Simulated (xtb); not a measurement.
# doublet CH4BrNOSi−, step by step, part 2 of 2

xtb 6.7.1. Earlier steps stand in the parts before.

### Step 3. Anion: the harmonic vibrations at GFN2-xTB (ALPB furane, imaginary cutoff -5 1/cm, symmetry threshold 0.2) (run 2)

File detailed.inp:

```
$symmetry
   desy=0.2
$thermo
   imagthr=-5
$hess
   step=0.01
$end
```

File start.xyz:

```xyz
9

O     -1.84187600     1.40691300     0.79996400
C     -0.89882300     0.47496200     0.77452600
Br     0.86777400     1.29928000     2.43677300
N     -0.43164600    -0.01606700    -0.28447400
Si     0.84229000    -1.03366900    -0.75147200
H     -2.02139200     1.78357200    -0.08579000
H      1.86640900    -0.17717400    -1.36887700
H      0.21008000    -1.88252200    -1.77493700
H      1.49568400    -1.90139500     0.23718800
```

Run with:

```
$ xtb start.xyz --alpb furane --input detailed.inp --gfn 2 --hess --chrg -1 --uhf 1 > out.txt 2> xtb.err
```

The log of the run, cut to the lines that bear on the results:

```text
* xtb version 6.7.1
[...]
      * Solvation model:               ALPB
        Solvent                        furane
[...]
        Solvent mass                       6.8070E+01 g/mol
[...]
          :  # basis functions                  36          :
[...]
          :  # electrons                        31          :
[...]
          :  Hamiltonian                  GFN2-xTB          :
[...]
          :  net charge                         -1          :
          :  unpaired electrons                  1          :
[...]
   *** convergence criteria satisfied after 13 iterations ***
[...]
         ::                     SUMMARY                     ::
         :::::::::::::::::::::::::::::::::::::::::::::::::::::
         :: total energy             -17.260297842976 Eh    ::
         :: w/o Gsasa/hb/shift       -17.254938067784 Eh    ::
         :: gradient norm              0.000400125491 Eh/a0 ::
         :: HOMO-LUMO gap              2.162789248935 eV    ::
         ::.................................................::
         :: SCC energy               -17.380808750354 Eh    ::
         :: -> isotropic ES            0.179848632174 Eh    ::
         :: -> anisotropic ES          0.002866550440 Eh    ::
         :: -> anisotropic XC          0.000960227498 Eh    ::
         :: -> dispersion             -0.006919636861 Eh    ::
         :: -> Gsolv                  -0.072816995318 Eh    ::
         ::    -> Gelec               -0.067457220125 Eh    ::
         ::    -> Gsasa               -0.007334319141 Eh    ::
         ::    -> Ghb                 -0.000012060973 Eh    ::
         ::    -> Gshift               0.001986604922 Eh    ::
[...]
        16        1.0000           -0.2394699              -6.5163 (HOMO)
        17                         -0.1599881              -4.3535 (LUMO)
[...]
molecular dipole:
                 x           y           z       tot (Debye)
 q only:       -1.113      -1.570      -3.493
   full:       -1.318      -1.483      -3.744      10.769
molecular quadrupole (traceless):
[...]
          | TOTAL ENERGY              -17.260297843249 Eh   |
          | TOTAL ENTHALPY            -17.206028455095 Eh   |
          | TOTAL FREE ENERGY         -17.248907075047 Eh   |
          | GRADIENT NORM               0.000401638798 Eh/α |
[...]
```

Standard error:

```text
normal termination of xtb
```

It also wrote vibspectrum:

```text
$vibrational spectrum
#  mode     symmetry     wave number   IR intensity    selection rules
#                         cm**(-1)      (km*mol⁻¹)        IR
     1                      -0.00         0.00000          -
     2                      -0.00         0.00000          -
     3                      -0.00         0.00000          -
     4                      -0.00         0.00000          -
     5                       0.00         0.00000          -
     6                       0.00         0.00000          -
     7        a             63.47         7.19507         YES
     8        a             83.45         3.82802         YES
     9        a            113.89        23.05596         YES
    10        a            140.80         3.75099         YES
    11        a            226.55         3.52980         YES
    12        a            304.69        30.71333         YES
    13        a            431.52        33.99490         YES
    14        a            549.38       109.51165         YES
    15        a            565.40       184.42278         YES
    16        a            619.72       146.11062         YES
    17        a            766.01       301.22893         YES
    18        a            783.30       110.55675         YES
    19        a            814.98       177.98810         YES
    20        a            831.27       824.57500         YES
    21        a           1109.50       128.84625         YES
    22        a           1193.85        83.11752         YES
    23        a           1687.59       932.79501         YES
    24        a           2137.90       581.30359         YES
    25        a           2145.17       477.60795         YES
    26        a           2193.77       180.26386         YES
    27        a           3190.89        57.91189         YES
$end
```

Run time: 0.43 s. Hardware: 1 thread of Arm Neoverse N1, shared host.

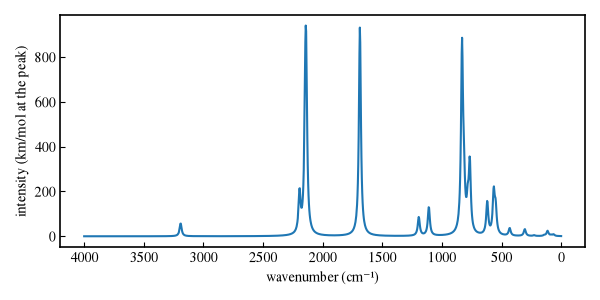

Harmonic infrared spectrum, unscaled, lines broadened by 10 cm⁻¹.

### Step 4. Results

What follows sums up all 2 parts.

| quantity | value |
| --- | --- |
| run 1, GFN2-xTB: total energy at the end | -17.26030 Eh |
| run 1, GFN2-xTB: HOMO energy (partly filled) | -6.52 eV |
| run 1, GFN2-xTB: LUMO energy | -4.35 eV |
| run 1, GFN2-xTB: dispersion energy | -18.17 kJ/mol |
| run 1, GFN2-xTB: solvent term in the energy | -191.2 kJ/mol |
| run 1, GFN2-xTB: mean polarisability (D4 model) | 77.9 bohr³ |
| anion: total energy | -17.26030 Eh |
| anion: HOMO energy (partly filled) | -6.52 eV |
| anion: LUMO energy | -4.35 eV |
| anion: dispersion energy | -18.17 kJ/mol |
| anion: solvent term in the energy | -191.2 kJ/mol |
| anion: mean polarisability (D4 model) | 77.9 bohr³ |
| anion: lowest harmonic wavenumber | 63 cm⁻¹ |
| anion: highest harmonic wavenumber | 3191 cm⁻¹ |
| anion: zero-point energy | 119.3 kJ/mol |

What this shows: The optimisation (run 1, GFN2-xTB) took 38 steps and changed the energy by -1.252 eV. Mulliken charges (run 1, GFN2-xTB) run from -0.74 on Br3 to +0.46 on Si5. All 21 modes (anion) are real, so the shape is a minimum at this level.
